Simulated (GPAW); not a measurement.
# Settings that the conductance of a Co chain with one bond drawn out by 1.4 Å needs, part 4 of 6

Wanted: a convergence study of zero-bias transport through a Co chain with one bond drawn out by 1.4 Å, with run times.

GPAW 26.7.0; GPAW LCAO, PAW setups; Landauer transmission from Green's functions with principal layers (ASE), zero bias.

So far, conductance (G₀): step 2 (base settings) 0.494; step 6 (varying the lead periods between scatterer and principal layer, 18 atoms …) 0.500; step 8 (varying the width of the vacuum box) 0.477; step 9 (varying the width of the vacuum box, box 6 × 6 Å) 0.489; step 10 (varying the width of the vacuum box, box 7.5 × 7.5 Å) 0.495.

**12. Width of the vacuum box, box 13 × 13 Å**

The cell differs from the one that the last finished run ended in (a 11.000 → 13.000 Å, b 11.000 → 13.000 Å).

Input file run.py:

```python
import json
import numpy as np
from ase import Atoms
from ase.transport.calculators import TransportCalculator
from gpaw import GPAW, FermiDirac
from gpaw.lcao.tools import get_lcao_hamiltonian
from scipy.linalg import eigh

# The junction with lead layers at both ends, along the third cell vector
device = Atoms(
    ['Co', 'Co', 'Co', 'Co', 'Co', 'Co', 'Co', 'Co', 'Co', 'Co'],
    positions=[
        [6.50000, 6.50000, 1.07500],
        [6.50000, 6.50000, 3.22500],
        [6.50000, 6.50000, 5.37500],
        [6.50000, 6.50000, 7.52500],
        [6.50000, 6.50000, 9.67500],
        [6.50000, 6.50000, 13.22500],
        [6.50000, 6.50000, 15.37500],
        [6.50000, 6.50000, 17.52500],
        [6.50000, 6.50000, 19.67500],
        [6.50000, 6.50000, 21.82500]],
    cell=[[13.0, 0.0, 0.0], [0.0, 13.0, 0.0], [0.0, 0.0, 22.9]],
    pbc=True,
    magmoms=[2.0, 2.0, 2.0, 2.0, 2.0, 2.0, 2.0, 2.0, 2.0, 2.0])

# One principal layer of the lead: the first 3 atoms of the device
lead = Atoms(
    ['Co', 'Co', 'Co'],
    positions=[
        [6.50000, 6.50000, 1.07500],
        [6.50000, 6.50000, 3.22500],
        [6.50000, 6.50000, 5.37500]],
    cell=[[13.0, 0.0, 0.0], [0.0, 13.0, 0.0], [0.0, 0.0, 6.45]],
    pbc=True,
    magmoms=[2.0, 2.0, 2.0])

settings = dict(mode='lcao', basis='szp(dzp)', xc='LDA', h=0.18,
                occupations=FermiDirac(0.1), maxiter=250,
                mixer=dict(beta=0.05, nmaxold=8, weight=100.0),
                convergence=dict(density=0.0001))
energies = np.arange(-2, 2 + 1e-9, 0.05)
eta = 0.0001
n1, n2 = 1, 1
# k and -k transmit alike, so half of the mesh across the current serves
mesh = [(i, j) for i in range(n1) for j in range(n2) if (i, j) <= (-i % n1, -j % n2)]
weights = np.array([1 if (i, j) == (-i % n1, -j % n2) else 2 for i, j in mesh]) / (n1 * n2)

# [... helper functions left out ...]
fermi_lead = ground_state(lead, (1, 1, 18), 'lead.txt')
fermi_device = ground_state(device, (1, 1, 4), 'device.txt')
# [... loop over the mesh left out, but for ...]
        # Shift the lead onto the potential of the device's first layer
        shift = ((H[:, 0, 0] - H0[:, 0, 0]) / S0[0, 0]).real.mean()
# [...]
kT = 8.617333e-5 * 300
bias = [0.1, 0.2, 0.5, 1.0, 1.5, 2.0]
# [... integrals and printing left out ...]
```

On the command line:

```sh
OMP_NUM_THREADS=1 OPENBLAS_NUM_THREADS=1 python run.py
```

The program printed:

```text
basis functions: device 90, principal layer 27
Fermi level: lead -1.1853 eV, device -1.2918 eV; lead shifted by 0.0194 eV
largest coupling past the next layer 3.42e-05 eV, largest misfit of the first layer 0.081 eV
  E-E_F (eV)   T up        T down      [channel counts left out]
    -2.000    5.7334e-01  5.5618e-01
    -1.950    5.7103e-01  5.6268e-01
    -1.900    5.7025e-01  5.6909e-01
[...]
1.950    4.1993e-01  3.6081e-01
     2.000    4.1784e-01  3.6544e-01
conductance at 300 K: 0.49267 G0 a cell; thermopower 0.5395 uV/K
current from the zero-bias T(E) at 0.1 V: 3.817 uA
current from the zero-bias T(E) at 0.2 V: 7.6324 uA
current from the zero-bias T(E) at 0.5 V: 19.045 uA
current from the zero-bias T(E) at 1.0 V: 37.662 uA
current from the zero-bias T(E) at 1.5 V: 54.762 uA
current from the zero-bias T(E) at 2.0 V: 70.534 uA
```

The job ended after 91 s (1 thread of Arm Neoverse V2, shared host; peak memory 2.3 GiB).

Each spin. The transmission, zone mean by energy, zero at the Fermi level:

| energy (eV) | T, spin up | T, spin down |
| --- | --- | --- |
| -2.000 | 0.573 | 0.556 |
| -1.800 | 0.478 | 0.582 |
| -1.600 | 0.604 | 0.607 |
| -1.400 | 0.636 | 0.618 |
| -1.200 | 0.591 | 0.626 |
| -1.000 | 0.448 | 0.633 |
| -0.800 | 0.397 | 0.625 |
| -0.600 | 0.414 | 0.610 |
| -0.400 | 0.428 | 0.586 |
| -0.200 | 0.438 | 0.561 |
| 0.000 | 0.445 | 0.540 |
| 0.200 | 0.450 | 0.515 |
| 0.400 | 0.453 | 0.454 |
| 0.550 | 0.454 | 0.362 |
| 0.600 | 0.453 | 0.321 |
| 0.800 | 0.452 | 0.122 |
| 1.000 | 0.450 | 0.175 |
| 1.200 | 0.445 | 0.229 |
| 1.400 | 0.440 | 0.277 |
| 1.600 | 0.433 | 0.315 |
| 1.800 | 0.426 | 0.344 |
| 2.000 | 0.418 | 0.365 |

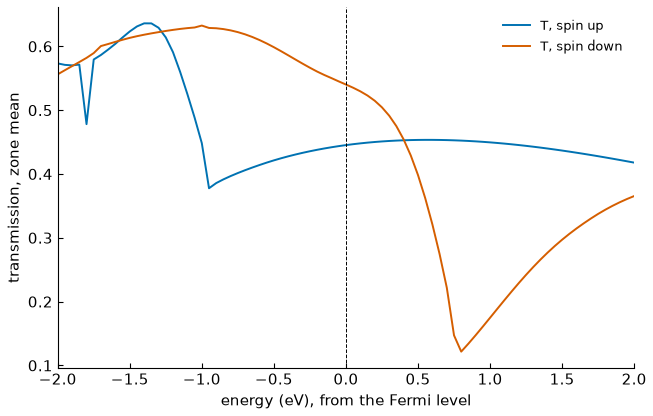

Transmission, zone mean, plotted against energy.

The conductance, 0.493 G₀, lies 0.2 % below that of the base run.

**13. Convergence in the width of the vacuum box**

The runs and the base run on one axis.

This step: convergence of the conductance (GPAW 26.7.0).

Conductance against width of the vacuum box:

| width of the vacuum box (Å) | conductance (G₀) |
| --- | --- |
| 5.00 | 0.477 |
| 6.00 | 0.489 |
| 7.50 | 0.495 |
| 9.00 | 0.494 |
| 11.00 | 0.493 |
| 13.00 | 0.493 |

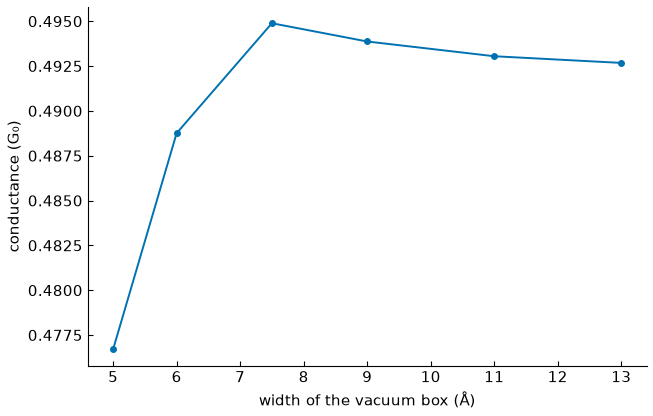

Conductance, plotted against width of the vacuum box.

**14. Varying the grid spacing**

The real-space grid carries density and potential; a coarse one breaks translation symmetry along the lead and scatters electrons that should pass.

This step: GPAW LCAO, PAW setups; Landauer transmission from Green's functions with principal layers (ASE), zero bias (GPAW 26.7.0).

run.py: that of step 12 with these lines changed.

```diff
@@ -12,13 +12,13 @@
     positions=[
-        [6.50000, 6.50000, 1.07500],
-        [6.50000, 6.50000, 3.22500],
-        [6.50000, 6.50000, 5.37500],
-        [6.50000, 6.50000, 7.52500],
-        [6.50000, 6.50000, 9.67500],
-        [6.50000, 6.50000, 13.22500],
-        [6.50000, 6.50000, 15.37500],
-        [6.50000, 6.50000, 17.52500],
-        [6.50000, 6.50000, 19.67500],
-        [6.50000, 6.50000, 21.82500]],
-    cell=[[13.0, 0.0, 0.0], [0.0, 13.0, 0.0], [0.0, 0.0, 22.9]],
+        [4.50000, 4.50000, 1.07500],
+        [4.50000, 4.50000, 3.22500],
+        [4.50000, 4.50000, 5.37500],
+        [4.50000, 4.50000, 7.52500],
+        [4.50000, 4.50000, 9.67500],
+        [4.50000, 4.50000, 13.22500],
+        [4.50000, 4.50000, 15.37500],
+        [4.50000, 4.50000, 17.52500],
+        [4.50000, 4.50000, 19.67500],
+        [4.50000, 4.50000, 21.82500]],
+    cell=[[9.0, 0.0, 0.0], [0.0, 9.0, 0.0], [0.0, 0.0, 22.9]],
     pbc=True,
@@ -30,6 +30,6 @@
     positions=[
-        [6.50000, 6.50000, 1.07500],
-        [6.50000, 6.50000, 3.22500],
-        [6.50000, 6.50000, 5.37500]],
-    cell=[[13.0, 0.0, 0.0], [0.0, 13.0, 0.0], [0.0, 0.0, 6.45]],
+        [4.50000, 4.50000, 1.07500],
+        [4.50000, 4.50000, 3.22500],
+        [4.50000, 4.50000, 5.37500]],
+    cell=[[9.0, 0.0, 0.0], [0.0, 9.0, 0.0], [0.0, 0.0, 6.45]],
     pbc=True,
@@ -37,3 +37,3 @@
 
-settings = dict(mode='lcao', basis='szp(dzp)', xc='LDA', h=0.18,
+settings = dict(mode='lcao', basis='szp(dzp)', xc='LDA', h=0.3,
                 occupations=FermiDirac(0.1), maxiter=250,
```

The program printed:

```text
basis functions: device 90, principal layer 27
Fermi level: lead -0.6775 eV, device -0.8104 eV; lead shifted by 0.0148 eV
largest coupling past the next layer 3.42e-05 eV, largest misfit of the first layer 0.066 eV
  E-E_F (eV)   T up        T down      [channel counts left out]
    -2.000    5.7014e-01  5.5503e-01
    -1.950    5.6730e-01  5.6165e-01
    -1.900    5.6606e-01  5.6819e-01
    -1.850    5.6775e-01  5.7471e-01
    -1.800    5.4737e-01  5.8139e-01
    -1.750    5.6159e-01  5.8913e-01
    -1.700    5.5671e-01  5.9649e-01
    -1.650    4.9703e-01  6.0283e-01
    -1.600    7.0789e-01  6.0681e-01
    -1.550    6.5337e-01  6.1014e-01
    -1.500    6.4990e-01  6.1316e-01
    -1.450    6.5250e-01  6.1574e-01
    -1.400    6.5520e-01  6.1805e-01
    -1.350    6.5628e-01  6.2015e-01
    -1.300    6.5778e-01  6.2209e-01
    -1.250    6.7805e-01  6.2387e-01
[...]
1.650    4.3052e-01  3.2659e-01
     1.700    4.2869e-01  3.3369e-01
     1.750    4.2682e-01  3.4042e-01
     1.800    4.2491e-01  3.4661e-01
     1.850    4.2296e-01  3.5229e-01
     1.900    4.2097e-01  3.5747e-01
     1.950    4.1895e-01  3.6220e-01
     2.000    4.1690e-01  3.6649e-01
conductance at 300 K: 0.50589 G0 a cell; thermopower 1.602 uV/K
current from the zero-bias T(E) at 0.1 V: 3.9124 uA
current from the zero-bias T(E) at 0.2 V: 7.7754 uA
current from the zero-bias T(E) at 0.5 V: 19.172 uA
current from the zero-bias T(E) at 1.0 V: 37.832 uA
current from the zero-bias T(E) at 1.5 V: 54.888 uA
current from the zero-bias T(E) at 2.0 V: 70.696 uA
```

It took 22 s on 1 thread; peak memory 0.34 GiB.

This step gave:

- conductance: 0.5059 G₀
- largest misfit of the first principal layer: 0.06559 eV
- shift that aligns the lead: 0.01477 eV
- transmission at the Fermi level, spin up: 0.4483
- transmission at the Fermi level, spin down: 0.5597

Each spin. Table of transmission, zone mean by energy, zero at the Fermi level:

| energy (eV) | T, spin up | T, spin down |
| --- | --- | --- |
| -2.0000 | 0.570 | 0.555 |
| -1.7500 | 0.562 | 0.589 |
| -1.6000 | 0.708 | 0.607 |
| -1.5000 | 0.650 | 0.613 |
| -1.2500 | 0.678 | 0.624 |
| -1.1000 | 0.484 | 0.626 |
| -1.0000 | 0.440 | 0.695 |
| -0.7500 | 0.403 | 0.623 |
| -0.5000 | 0.425 | 0.600 |
| -0.2500 | 0.439 | 0.567 |
| 0.0000 | 0.448 | 0.560 |
| 0.2500 | 0.453 | 0.496 |
| 0.5000 | 0.455 | 0.416 |
| 0.7500 | 0.453 | 0.111 |
| 1.0000 | 0.449 | 0.179 |
| 1.2500 | 0.443 | 0.248 |
| 1.5000 | 0.436 | 0.302 |
| 1.7500 | 0.427 | 0.340 |
| 2.0000 | 0.417 | 0.366 |

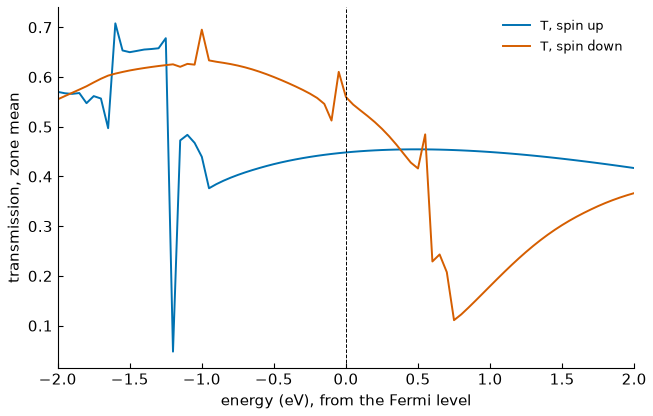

Transmission, zone mean, plotted against energy.

Not self-consistent under bias; the bias window is split evenly. Current through one cell, from the zero-bias transmission against bias:

| bias (V) | current through one cell, from the zero-bias transmission (μA) |
| --- | --- |
| 0.100 | 3.91 |
| 0.200 | 7.78 |
| 0.500 | 19.2 |
| 1.000 | 37.8 |
| 1.500 | 54.9 |
| 2.000 | 70.7 |

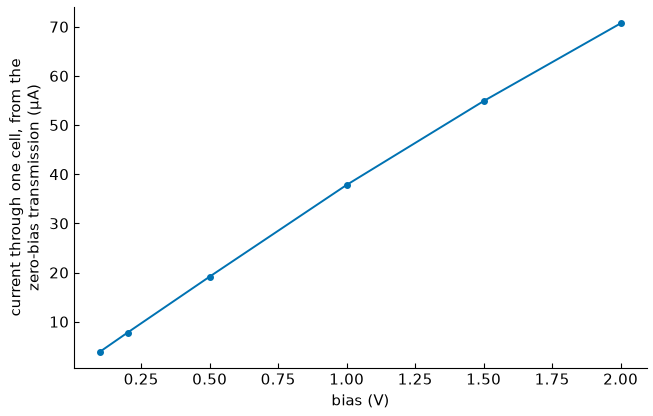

Current through one cell, from the zero-bias transmission against bias.

The conductance, 0.506 G₀, lies 2.4 % above that of the base run.

**15. Varying the grid spacing**

run.py: that of step 14 with these lines changed.

```diff
@@ -37,3 +37,3 @@
 
-settings = dict(mode='lcao', basis='szp(dzp)', xc='LDA', h=0.3,
+settings = dict(mode='lcao', basis='szp(dzp)', xc='LDA', h=0.26,
                 occupations=FermiDirac(0.1), maxiter=250,
```

The program printed:

```text
basis functions: device 90, principal layer 27
Fermi level: lead -0.6785 eV, device -0.8118 eV; lead shifted by 0.0152 eV
largest coupling past the next layer 3.42e-05 eV, largest misfit of the first layer 0.078 eV
  E-E_F (eV)   T up        T down      [channel counts left out]
    -2.000    5.7237e-01  5.5473e-01
    -1.950    5.7015e-01  5.6127e-01
    -1.900    5.6956e-01  5.6772e-01
    -1.850    5.7109e-01  5.7415e-01
    -1.800    5.7238e-01  5.8071e-01
    -1.750    5.7971e-01  5.8850e-01
    -1.700    5.8713e-01  5.9902e-01
    -1.650    5.9597e-01  6.0269e-01
    -1.600    6.0540e-01  6.0616e-01
    -1.550    6.1554e-01  6.0944e-01
    -1.500    6.2508e-01  6.1247e-01
    -1.450    6.3288e-01  6.1514e-01
    -1.400    6.3738e-01  6.1753e-01
    -1.350    6.3668e-01  6.1971e-01
    -1.300    6.2891e-01  6.2173e-01
    -1.250    6.1289e-01  6.2361e-01
[...]
1.650    4.3174e-01  3.2266e-01
     1.700    4.2992e-01  3.3026e-01
     1.750    4.2804e-01  3.3742e-01
     1.800    4.2612e-01  3.4403e-01
     1.850    4.2416e-01  3.5010e-01
     1.900    4.2215e-01  3.5567e-01
     1.950    4.2010e-01  3.6076e-01
     2.000    4.1802e-01  3.6538e-01
conductance at 300 K: 0.49419 G0 a cell; thermopower 0.512 uV/K
current from the zero-bias T(E) at 0.1 V: 3.8287 uA
current from the zero-bias T(E) at 0.2 V: 7.6553 uA
current from the zero-bias T(E) at 0.5 V: 19.095 uA
current from the zero-bias T(E) at 1.0 V: 37.725 uA
current from the zero-bias T(E) at 1.5 V: 54.805 uA
current from the zero-bias T(E) at 2.0 V: 70.589 uA
```

The job ended after 27 s (1 thread; peak memory 0.53 GiB).

Numbers from this step:

| Property | Result |
| --- | --- |
| conductance | 0.4942 G₀ |
| largest misfit of the first principal layer | 0.07803 eV |
| shift that aligns the lead | 0.01520 eV |
| transmission at the Fermi level, spin up | 0.4452 |
| transmission at the Fermi level, spin down | 0.5434 |

Each spin. The transmission, zone mean by energy, zero at the Fermi level:

| energy (eV) | T, spin up | T, spin down |
| --- | --- | --- |
| -2.0000 | 0.572 | 0.555 |
| -1.7500 | 0.580 | 0.589 |
| -1.5000 | 0.625 | 0.612 |
| -1.4000 | 0.637 | 0.618 |
| -1.2500 | 0.613 | 0.624 |
| -1.0000 | 0.449 | 0.655 |
| -0.7500 | 0.402 | 0.622 |
| -0.5000 | 0.421 | 0.599 |
| -0.2500 | 0.436 | 0.568 |
| 0.0000 | 0.445 | 0.543 |
| 0.2500 | 0.451 | 0.507 |
| 0.5000 | 0.453 | 0.398 |
| 0.5500 | 0.453 | 0.362 |
| 0.7500 | 0.453 | 0.134 |
| 1.0000 | 0.450 | 0.175 |
| 1.2500 | 0.444 | 0.242 |
| 1.5000 | 0.437 | 0.297 |
| 1.7500 | 0.428 | 0.337 |
| 2.0000 | 0.418 | 0.365 |

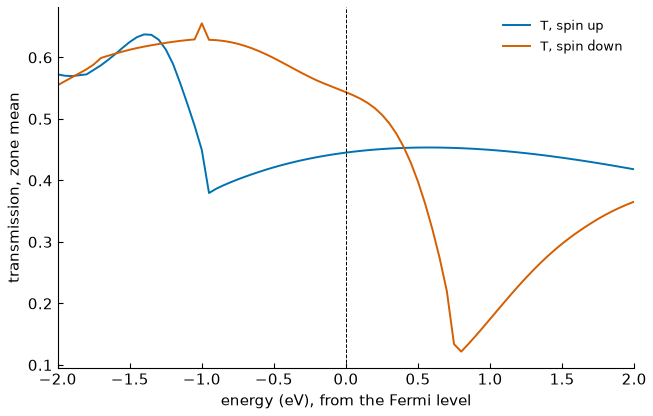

Transmission, zone mean, plotted against energy.

Not self-consistent under bias; the bias window is split evenly. Current through one cell, from the zero-bias transmission against bias:

| bias (V) | current through one cell, from the zero-bias transmission (μA) |
| --- | --- |
| 0.100 | 3.83 |
| 0.200 | 7.66 |
| 0.500 | 19.1 |
| 1.000 | 37.7 |
| 1.500 | 54.8 |
| 2.000 | 70.6 |

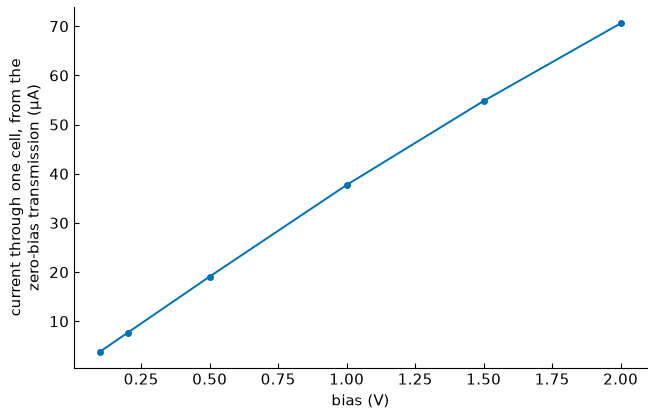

Current through one cell, from the zero-bias transmission, plotted against bias.

The conductance equals that of the base run to 0.2 %.

**16. Varying the grid spacing**

run.py: that of step 15 with these lines changed.

```diff
@@ -37,3 +37,3 @@
 
-settings = dict(mode='lcao', basis='szp(dzp)', xc='LDA', h=0.26,
+settings = dict(mode='lcao', basis='szp(dzp)', xc='LDA', h=0.22,
                 occupations=FermiDirac(0.1), maxiter=250,
```

The program printed:

```text
basis functions: device 90, principal layer 27
Fermi level: lead -0.6775 eV, device -0.8115 eV; lead shifted by 0.0153 eV
largest coupling past the next layer 3.42e-05 eV, largest misfit of the first layer 0.077 eV
  E-E_F (eV)   T up        T down      [channel counts left out]
    -2.000    5.7371e-01  5.5481e-01
    -1.950    5.7170e-01  5.6135e-01
    -1.900    5.7139e-01  5.6782e-01
[...]
1.950    4.2007e-01  3.6122e-01
     2.000    4.1798e-01  3.6582e-01
conductance at 300 K: 0.49421 G0 a cell; thermopower 0.5983 uV/K
current from the zero-bias T(E) at 0.1 V: 3.8286 uA
current from the zero-bias T(E) at 0.2 V: 7.6536 uA
current from the zero-bias T(E) at 0.5 V: 19.084 uA
current from the zero-bias T(E) at 1.0 V: 37.716 uA
current from the zero-bias T(E) at 1.5 V: 54.829 uA
current from the zero-bias T(E) at 2.0 V: 70.635 uA
```

Elapsed: 36 s, on 1 thread; peak memory 0.71 GiB.

Each spin. The transmission, zone mean by energy, zero at the Fermi level:

| energy (eV) | T, spin up | T, spin down |
| --- | --- | --- |
| -2.0000 | 0.574 | 0.555 |
| -1.7500 | 0.579 | 0.589 |
| -1.5000 | 0.625 | 0.613 |
| -1.4000 | 0.636 | 0.618 |
| -1.2500 | 0.610 | 0.624 |
| -1.0000 | 0.451 | 0.665 |
| -0.7500 | 0.402 | 0.623 |
| -0.5000 | 0.422 | 0.600 |
| -0.2500 | 0.436 | 0.568 |
| 0.0000 | 0.446 | 0.543 |
| 0.2500 | 0.451 | 0.505 |
| 0.5000 | 0.454 | 0.399 |
| 0.5500 | 0.454 | 0.363 |
| 0.7500 | 0.453 | 0.134 |
| 1.0000 | 0.450 | 0.175 |
| 1.2500 | 0.444 | 0.242 |
| 1.5000 | 0.437 | 0.298 |
| 1.7500 | 0.428 | 0.338 |
| 2.0000 | 0.418 | 0.366 |

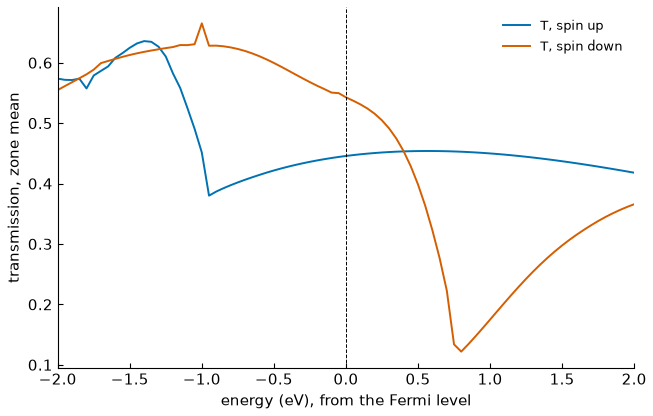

Transmission, zone mean, plotted against energy.

The conductance equals that of the base run to 0.2 %.

**17. Grid spacing: h = 0.16**

run.py: that of step 16 with these lines changed.

```diff
@@ -37,3 +37,3 @@
 
-settings = dict(mode='lcao', basis='szp(dzp)', xc='LDA', h=0.22,
+settings = dict(mode='lcao', basis='szp(dzp)', xc='LDA', h=0.16,
                 occupations=FermiDirac(0.1), maxiter=250,
```

The program printed:

```text
basis functions: device 90, principal layer 27
Fermi level: lead -0.6776 eV, device -0.8116 eV; lead shifted by 0.0152 eV
largest coupling past the next layer 3.42e-05 eV, largest misfit of the first layer 0.077 eV
  E-E_F (eV)   T up        T down      [channel counts left out]
    -2.000    5.7337e-01  5.5488e-01
    -1.950    5.7122e-01  5.6143e-01
    -1.900    5.7067e-01  5.6789e-01
[...]
1.950    4.1999e-01  3.6096e-01
     2.000    4.1791e-01  3.6555e-01
conductance at 300 K: 0.49376 G0 a cell; thermopower 0.5348 uV/K
current from the zero-bias T(E) at 0.1 V: 3.8254 uA
current from the zero-bias T(E) at 0.2 V: 7.6493 uA
current from the zero-bias T(E) at 0.5 V: 19.085 uA
current from the zero-bias T(E) at 1.0 V: 37.729 uA
current from the zero-bias T(E) at 1.5 V: 54.864 uA
current from the zero-bias T(E) at 2.0 V: 70.664 uA
```

Wall time 85 s (1 thread); peak memory 1.7 GiB.

Each spin. Table of transmission, zone mean by energy, zero at the Fermi level:

| energy (eV) | T, spin up | T, spin down |
| --- | --- | --- |
| -2.0000 | 0.573 | 0.555 |
| -1.7500 | 0.580 | 0.589 |
| -1.5000 | 0.624 | 0.613 |
| -1.4000 | 0.636 | 0.618 |
| -1.2500 | 0.611 | 0.624 |
| -1.0000 | 0.453 | 0.643 |
| -0.7500 | 0.402 | 0.623 |
| -0.5000 | 0.422 | 0.600 |
| -0.2500 | 0.436 | 0.568 |
| 0.0000 | 0.446 | 0.542 |
| 0.2500 | 0.451 | 0.505 |
| 0.5000 | 0.454 | 0.400 |
| 0.5500 | 0.454 | 0.364 |
| 0.7500 | 0.453 | 0.137 |
| 1.0000 | 0.450 | 0.175 |
| 1.2500 | 0.444 | 0.242 |
| 1.5000 | 0.437 | 0.298 |
| 1.7500 | 0.428 | 0.338 |
| 2.0000 | 0.418 | 0.366 |

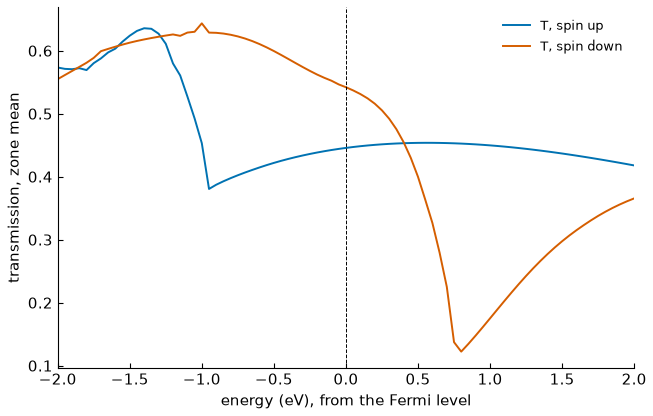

Transmission, zone mean, plotted against energy.

The conductance equals that of the base run to 0.2 %.

(Part 4 of 6 ends here.)

[Logs are printed without paths, hosts, clocks, repeated set-up lines and the standing remarks that a program may print on its own settings, such as how far it seeks lower states.]

[Hosts, paths, dates, database ids (printed as entryN), source tags and the programs' standing remarks are cut or masked in the printed files.]
